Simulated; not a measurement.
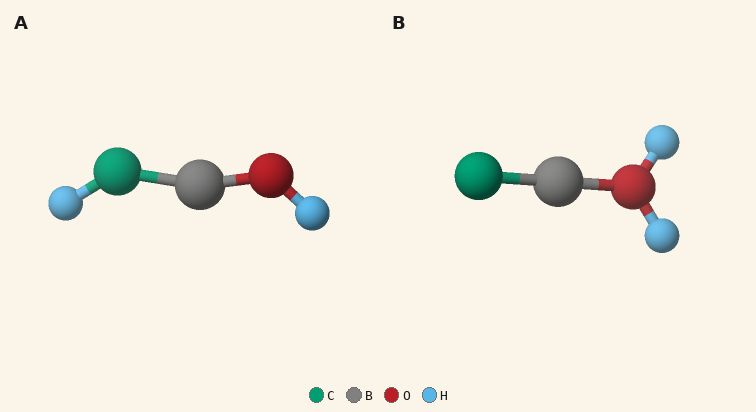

2 stationary structures of one formula. Charge +1, singlet. Geometries: PBE0-D4/def2-TZVP. Electronic energies: B3LYP-D4/def2-TZVPP, without zero-point energy. No frequency run is at hand to confirm each as a minimum.

Which is lowest in energy, and by how much?

A is lowest; B lies 3.638 eV above it.

Time and hardware: of two timed runs behind this (B3LYP-D4/def2-TZVPP), the shorter needed 1.2 s of wall time and the longer 1.5 s, on 2 threads of Arm Neoverse V1. Shared hosts; development build.
